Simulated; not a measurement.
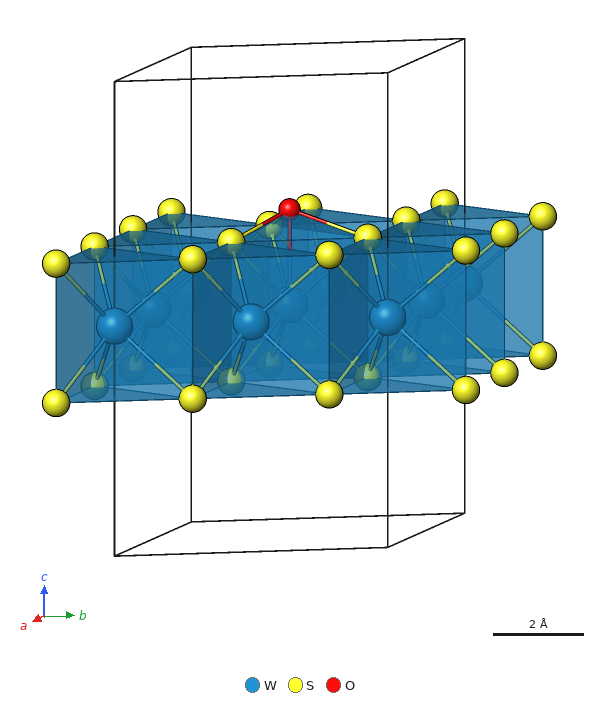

**Figure 1.** The structure as given in the input (polyhedral view of the cell of the calculation, with the vacuum cut short, seen slightly off an axis; polyhedra are completed across the faces of the cell).

# W4S8O: geometry relaxation (part 1 of 3)

W4S8O (slab, 13 atoms in the cell), computed with DFT PBE+D3(BJ), scalar-relativistic, plane waves, PAW, PAW set soft_1, spin-polarised.

The input holds or restrains some coordinates. Figures and captions count atoms from 1; the log counts them from 0 in places.

## Input
```yaml
crystal:
  lattice:
    - [6.3191973988, -1.0e-10, 0.0]
    - [-3.1595986994, 5.472585479, 0.0]
    - [0.0, 0.0, 18.651882799]
  atoms:
    - { symbol: W, position: [0.0, 0.0, 0.298947911] }
    - { symbol: W, position: [0.0, 0.5, 0.298947911] }
    - { symbol: W, position: [0.5, 0.0, 0.298947911] }
    - { symbol: W, position: [0.5, 0.5, 0.298947911] }
    - { symbol: S, position: [0.1666666667, 0.3333333333, 0.3834402605] }
    - { symbol: S, position: [0.1666666667, 0.8333333333, 0.3834402605] }
    - { symbol: S, position: [0.6666666667, 0.3333333333, 0.3834402605] }
    - { symbol: S, position: [0.6666666667, 0.8333333333, 0.3834402605] }
    - { symbol: S, position: [0.1666666667, 0.3333333333, 0.2144555616] }
    - { symbol: S, position: [0.1666666667, 0.8333333333, 0.2144555616] }
    - { symbol: S, position: [0.6666666667, 0.3333333333, 0.2144555616] }
    - { symbol: S, position: [0.6666666667, 0.8333333333, 0.2144555616] }
    - { symbol: O, position: [0.5, 0.5, 0.4144605637], spin: 2.0 }
basis:
  ecutwfc: 420
kpoints:
  mp_grid: { grid: [6, 6, 1] }
hamiltonian:
  xc: pbe
  pseudopotentials: { kind: paw, paw: { folder: soft_1 } }
  dispersion: d3bj
scf:
  occupations: { method: gaussian, width: 0.05 }
output:
  forces: true
  eigenvalues: true
  populations: true
magnetization:
  spin_polarized: true
relax:
  adjacent_minimum: "off"
  f_tol: 0.025
  max_steps: 16
  constraints:
    - { sites: [0, 1, 2, 3, 4, 5, 6, 7, 8, 9, 10, 11] }
    - { sites: [12], fix: xy }
efield:
  axis: 3
  dipole_correction: true
  ramp_width: 0.04
```

Run on 4 threads of AMD EPYC (Zen 3), 64 GiB of memory available, shared host.

Command:
```bash
dft run input.yaml --threads 4 --pin off --max-ram 12288MiB --backend cpu --events-out ev --progress --plain --runs-dir out
```

## What the program printed
```
Engine: dft, x86_64-unknown-linux-gnu
Pseudopotentials: kind: paw
Pseudopotential: W, paw, valence charge 14, recommended cutoff 420 eV (normal), [file]
Pseudopotential: S, paw, valence charge 6, recommended cutoff 420 eV (normal), [file]
Pseudopotential: O, paw, valence charge 6, recommended cutoff 420 eV (normal), [file]
Functional definition: PBE
  parameter kappa = 0.804
  parameter beta = 0.06672455060314922
  exchange = pbe_x(kappa = kappa, mu = beta*pi^2/3)
  correlation = pbe_c(beta = beta)
Crystal: 13 atoms, lattice volume = 645.026 Å³
Basis set: ecut = 420 eV, 12639 PW (Γ), exchange–correlation on 90×90×250 points (8 copies of the dense FFT grid, shifted against one another)
Bands: 69, of which v1, the nominal top of the filled ones, is band 55 counted from 1 (54 counted from 0)
Symmetry: 6 space group operations
k-points: 7 of 36 (time reversal used)
Non-local potential: W, projectors of the file, l = 0: 3, l = 1: 2, l = 2: 2, l = 3: 1
Non-local potential: S, projectors of the file, l = 0: 2, l = 1: 2, l = 2: 1
Non-local potential: O, projectors of the file, l = 0: 2, l = 1: 2, l = 2: 1
PAW form: soft (Blöchl's): semilocal exchange-correlation on the pseudo side does not see the compensation charge
PAW one-centre angular grid: W, 590 points (default); XC on 64 Gauss nodes
PAW one-centre angular grid: S, 110 points (default); XC on 64 Gauss nodes
PAW one-centre angular grid: O, 110 points (default); XC on 64 Gauss nodes
Initial density: superposition of atomic densities (neutral atoms: chi_scale 0, normalization atom)
Starting moments: Σ|m| = 2 μB on 1 of 13 sites
Initial wavefunctions: pseudopotential atomic-orbital guess
Functional: x = pbe(κ = 0.804, μ = 0.2195149727645171), c = pbe(β = 0.06672455060314922)
SCF iter   1: F=—  HF=-49333.866528 eV  |F-HF|=—  |Δ(HF+E_count)|=         —  Δρ=1.96e-2 (↑1.59e-2 ↓1.96e-2)  dr2=6.10e0  dr2_m=7.41e-1  M=2.000 μB ∫|m|=2.027 μB  β_m=1.00  ethr=3.10e-3  p=0.000 e·Å  D=2.59e-7 V/Å  ΔV_dip=-0.00 eV  dr2_dipole=9.63e-2  V_vac-E_F(+/−)=5.50/5.50 eV  ⟨swp⟩=12.6  Hψ=5713  notcnv=0
Mixer restart at iter 1: flushing history
efield: sawtooth ramp at fractional position 0.7945 (placed from the atoms, in the widest stretch of the axis that holds none; the zero of the levels goes with the place), width 0.0400; the density the first Hamiltonian is built on has a dipole p = 0.000 e·Å; the dipole correction subtracts the counter field D = 2.59e-7 V/Å, which shifts the + side's vacuum level by -0.00 eV against the − side's; the planar-averaged density in the ramp window peaks in size at 2.8e-7 e/Å³
preconditioner: auto → LDOS  [metal: Δε(μ)=0.009 eV  Ē_g=8.719 eV  σ=0.050 eV  W_gap=0.11  n_scr=84 (ndim 8)  ℏωp=12.7 eV  f_vac=0.629  D(μ)=5.32/eV (n_scr^D=24)]
spin=Collinear: LDOS preconditioning applied to the charge; magnetization (m = ρ↑ − ρ↓) channel mixes plain (no charge-response kernel on spin).
SCF iter   2: F=—  HF=-49333.637619 eV  |F-HF|=—  |Δ(HF+E_count)|=   2.29e-1  Δρ=9.17e-3 (↑8.32e-3 ↓9.17e-3)  dr2=1.77e0  dr2_m=5.25e-2  M=1.999 μB ∫|m|=2.049 μB  β_m=1.00  ethr=3.10e-3  p=-0.016 e·Å  D=-4.46e-3 V/Å  ΔV_dip=0.08 eV  dr2_dipole=4.95e-2  V_vac-E_F(+/−)=5.13/5.05 eV  ⟨swp⟩=2.1  Hψ=1715  notcnv=0  defer=82  κ⁻¹=1.0e0(r=1)
preconditioner: auto → Resta (q_TF=auto, 2.032 Å⁻¹)  ε∞=3.2  [insulator: Δε(μ)=0.115 eV  Ē_g=8.590 eV  σ=0.050 eV  W_gap=0.55  n_scr=84 (ndim 8)  ℏωp=12.7 eV  f_vac=0.632  D(μ)=5.87/eV (n_scr^D=24)  ε∞_Penn≈3.2  vacuum switching on, ρ_ref=5.4e-3 e/Å³]
spin=Collinear: Resta preconditioning applied to the charge; magnetization (m = ρ↑ − ρ↓) channel mixes plain (no charge-response kernel on spin).
density mixer auto → broyden: gapped, with many states about μ (density of states about μ 0.58 of a free-electron gas's, 84 screened modes)
SCF iter   3: F=—  HF=-49333.819205 eV  |F-HF|=—  |Δ(HF+E_count)|=   1.82e-1  Δρ=3.88e-3 (↑3.88e-3 ↓3.88e-3)  dr2=2.11e-1  dr2_m=3.69e-3  M=1.804 μB ∫|m|=1.873 μB  β_m=1.00  ethr=1.61e-3  p=0.013 e·Å  D=3.58e-3 V/Å  ΔV_dip=-0.07 eV  dr2_dipole=6.11e-4  V_vac-E_F(+/−)=4.75/4.82 eV  ⟨swp⟩=3.3  Hψ=1721  notcnv=0  defer=82  κ⁻¹=6.3e-2(r=2)
SCF iter   4: F=—  HF=-49334.295720 eV  |F-HF|=—  |Δ(HF+E_count)|=         —  Δρ=8.81e-3 (↑8.66e-3 ↓8.81e-3)  dr2=2.40e-1  dr2_m=3.65e-1  M=0.107 μB ∫|m|=0.376 μB  β_m=1.00  ethr=1.92e-4  p=0.005 e·Å  D=1.33e-3 V/Å  ΔV_dip=-0.02 eV  dr2_dipole=5.96e-7  V_vac-E_F(+/−)=4.68/4.71 eV  ⟨swp⟩=2.3  Hψ=1583  notcnv=0  defer=82  κ⁻¹=6.3e-2(r=2)
SCF iter   5: F=—  HF=-49334.262556 eV  |F-HF|=—  |Δ(HF+E_count)|=   3.32e-2  Δρ=3.31e-3 (↑2.68e-3 ↓3.31e-3)  dr2=4.71e-1  dr2_m=8.34e-3  M=0.047 μB ∫|m|=0.132 μB  β_m=0.56  ethr=4.55e-5  p=0.029 e·Å  D=8.07e-3 V/Å  ΔV_dip=-0.15 eV  dr2_dipole=9.56e-3  V_vac-E_F(+/−)=4.52/4.67 eV  ⟨swp⟩=3.1  Hψ=2494  notcnv=0  defer=82  κ⁻¹=6.3e-2(r=2)
SCF iter   6: F=—  HF=-49334.241771 eV  |F-HF|=—  |Δ(HF+E_count)|=   2.08e-2  Δρ=1.29e-3 (↑1.29e-3 ↓1.11e-3)  dr2=2.60e-2  dr2_m=4.33e-3  M=0.021 μB ∫|m|=0.092 μB  β_m=0.30  ethr=4.55e-5  p=0.002 e·Å  D=4.62e-4 V/Å  ΔV_dip=-0.01 eV  dr2_dipole=1.12e-3  V_vac-E_F(+/−)=4.67/4.68 eV  ⟨swp⟩=3.6  Hψ=2339  notcnv=0  defer=76  κ⁻¹=5.2e-2(r=3)
SCF iter   7: F=—  HF=-49334.242851 eV  |F-HF|=—  |Δ(HF+E_count)|=   1.08e-3  Δρ=6.89e-4 (↑6.89e-4 ↓5.31e-4)  dr2=6.17e-3  dr2_m=9.14e-4  M=0.021 μB ∫|m|=0.066 μB  β_m=1.00  ethr=2.36e-5  p=0.010 e·Å  D=2.85e-3 V/Å  ΔV_dip=-0.05 eV  dr2_dipole=1.68e-4  V_vac-E_F(+/−)=4.68/4.73 eV  ⟨swp⟩=2.1  Hψ=1479  notcnv=0  defer=76  κ⁻¹=1.3e-3(r=4)
SCF iter   8: F=—  HF=-49334.242195 eV  |F-HF|=—  |Δ(HF+E_count)|=   6.55e-4  Δρ=3.17e-4 (↑3.17e-4 ↓3.05e-4)  dr2=1.74e-3  dr2_m=1.88e-4  M=0.010 μB ∫|m|=0.022 μB  β_m=0.79  ethr=5.61e-6  p=0.017 e·Å  D=4.75e-3 V/Å  ΔV_dip=-0.09 eV  dr2_dipole=6.69e-7  V_vac-E_F(+/−)=4.69/4.77 eV  ⟨swp⟩=2.1  Hψ=1515  notcnv=0  defer=79  κ⁻¹=4.2e-4(r=5)
SCF iter   9: F=—  HF=-49334.246002 eV  |F-HF|=—  |Δ(HF+E_count)|=   3.81e-3  Δρ=1.62e-4 (↑1.62e-4 ↓1.55e-4)  dr2=5.29e-4  dr2_m=7.26e-5  M=0.004 μB ∫|m|=0.012 μB  β_m=0.31  ethr=1.58e-6  p=0.018 e·Å  D=4.96e-3 V/Å  ΔV_dip=-0.09 eV  dr2_dipole=1.82e-7  V_vac-E_F(+/−)=4.67/4.77 eV  ⟨swp⟩=2.6  Hψ=1548  notcnv=0  defer=76  κ⁻¹=3.0e-5(r=6)
SCF iter  10: F=—  HF=-49334.246544 eV  |F-HF|=—  |Δ(HF+E_count)|=   5.42e-4  Δρ=9.21e-5 (↑9.21e-5 ↓8.30e-5)  dr2=4.79e-5  dr2_m=3.33e-5  M=0.001 μB ∫|m|=0.007 μB  β_m=0.71  ethr=4.81e-7  p=0.018 e·Å  D=5.03e-3 V/Å  ΔV_dip=-0.09 eV  dr2_dipole=2.21e-6  V_vac-E_F(+/−)=4.66/4.75 eV  ⟨swp⟩=3.5  Hψ=2082  notcnv=0  defer=76  κ⁻¹=1.3e-5(r=7)
SCF iter  11: F=—  HF=-49334.246559 eV  |F-HF|=—  |Δ(HF+E_count)|=   1.56e-5  Δρ=3.40e-5 (↑3.00e-5 ↓3.40e-5)  dr2=1.67e-5  dr2_m=2.99e-6  M=0.000 μB ∫|m|=0.003 μB  β_m=0.41  ethr=4.35e-8  p=0.019 e·Å  D=5.32e-3 V/Å  ΔV_dip=-0.10 eV  dr2_dipole=4.61e-7  V_vac-E_F(+/−)=4.66/4.76 eV  ⟨swp⟩=2.2  Hψ=1561  notcnv=0  defer=76  κ⁻¹=1.2e-6(r=8)
SCF iter  12: F=—  HF=-49334.246563 eV  |F-HF|=—  |Δ(HF+E_count)|=   3.49e-6  Δρ=9.79e-6 (↑9.79e-6 ↓8.63e-6)  dr2=1.29e-6  dr2_m=2.99e-7  M=-0.000 μB ∫|m|=0.001 μB  β_m=0.57  ethr=1.52e-8  p=0.020 e·Å  D=5.56e-3 V/Å  ΔV_dip=-0.10 eV  dr2_dipole=4.40e-8  V_vac-E_F(+/−)=4.66/4.76 eV  ⟨swp⟩=2.2  Hψ=1520  notcnv=0  defer=76  κ⁻¹=9.7e-8(r=8)
SCF iter  13: F=—  HF=-49334.246564 eV  |F-HF|=—  |Δ(HF+E_count)|=   9.77e-7  Δρ=6.33e-6 (↑5.49e-6 ↓6.33e-6)  dr2=4.40e-7  dr2_m=1.48e-7  M=-0.000 μB ∫|m|=0.000 μB  β_m=0.43  ethr=1.17e-9  p=0.020 e·Å  D=5.61e-3 V/Å  ΔV_dip=-0.10 eV  dr2_dipole=4.33e-8  V_vac-E_F(+/−)=4.65/4.76 eV  ⟨swp⟩=3.1  Hψ=1691  notcnv=0  defer=76  κ⁻¹=4.2e-7(r=8)
SCF iter  14: F=—  HF=-49334.246564 eV  |F-HF|=—  |Δ(HF+E_count)|=   1.52e-7  Δρ=2.68e-6 (↑2.27e-6 ↓2.68e-6)  dr2=1.05e-7  dr2_m=1.73e-8  M=-0.000 μB ∫|m|=0.000 μB  β_m=0.30  ethr=4.00e-10  p=0.020 e·Å  D=5.65e-3 V/Å  ΔV_dip=-0.11 eV  dr2_dipole=1.40e-8  V_vac-E_F(+/−)=4.65/4.76 eV  ⟨swp⟩=12.4  Hψ=3892  notcnv=0  κ⁻¹=2.0e-6(r=8)
SCF iter  15: F=-49334.246564 eV  HF=-49334.246564 eV  |F-HF|=3.44e-8  |Δ(HF+E_count)|=   1.58e-8  Δρ=1.17e-6 (↑9.10e-7 ↓1.17e-6)  dr2=9.68e-9  dr2_m=4.17e-9  M=-0.000 μB ∫|m|=0.000 μB  ethr=9.54e-11  p=0.020 e·Å  D=5.68e-3 V/Å  ΔV_dip=-0.11 eV  dr2_dipole=6.57e-10  V_vac-E_F(+/−)=4.65/4.76 eV  ⟨swp⟩=2.1  Hψ=1594  notcnv=0
WARN: the starting moments were not kept: the SCF closed with an absolute magnetisation of 1.2e-4 μB, where they sum to 2 μB in size (1 site). That is at most 0.1 of that sum. Measured as dr2_m measures the in/out step, that magnetisation stands 3.4e-9 eV from none, at or under the dr2_threshold of 1.6e-5 eV: it is no larger than a step whose dr2_m would equal this threshold. The system may hold no moment; this SCF shows only that its start led to no more than that. To try another start: raise the starting moments (crystal.atoms[].spin, magnetization.per_species, magnetization.initial_magnetization, or on a non-collinear deck that types none of these the spinor_matrix: blocks that start its atoms; where the total moment is fixed, keep their sum and leave initial_magnetization as it is; typed ones take the place of any that the run laid by itself, positive ones on a crystal's lanthanoids without a Hubbard term where scf.initial_density.shell_occupations: [] is typed) or, if the notice of its spin-set hold's release reads "site moments contracting" or "site moments show no strong build", lengthen the hold (scf.mixing.spin_hold: { on: { confirm: 4 } }). Each may lead to a state that holds a moment. A second SCF, from the converged charge density, with the starting moments and any scf.initial_density.shell_occupations laid on it anew, would have followed, and was not run: the deck does not ask for one (magnetization.retry_lost_moments is false, the default). To let it run, set magnetization.retry_lost_moments: true and run the deck again, where that key's refused combinations let it; where memory then withholds it, that run's warning says so.
SCF 1 converged in 15 iterations: F = -49334.246564 eV  dr2 = 9.68e-9
  greatest PAW one-centre occupation: 0.999 electrons in one spin orbital (limit 2), on the W atom at site 0 (counted from 0), in its partial waves of l = 0
relax step   1: F+E_penalty+E_count = -49334.24656381 eV  Δ(F+E_penalty+E_count) = +0.000e0 eV  max|allowed force component| = 2.579e0 eV/Å  Δτ_max = 0.0000 Å  (15 SCF iters, dr2 threshold 1.56e-5 eV, accepted)
Initial density: handed on by an earlier stage of this run
Starting moments: Σ|m| = 2 μB on 1 of 13 sites; this step starts from the density that it was given
Initial wavefunctions: those handed on with the density
iter 1 solved again at ethr=7.39e-5 eV; its pass at ethr=3.10e-3 eV (dr2=8.13e-2 eV) is discarded
```
